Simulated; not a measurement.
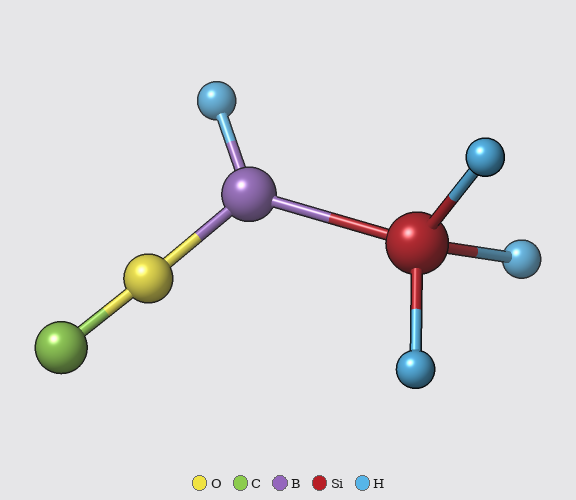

(Drawn from a calculation with the program.)

Every bond is drawn as one stick, whatever its order.

State: charge −1, singlet.

Which formula does it have?

CH₄BOSi⁻, 8 atoms: 1 carbon, 4 hydrogen, 1 boron, 1 oxygen and 1 silicon.

What is the point group of this geometry?

Cs.

Time and hardware: the PBE0-D4/def2-TZVPD run behind this (8 atoms in its input) took 34 s on 2 threads of Arm Neoverse V2. The host was shared, so the time is rough. The program was a development build.
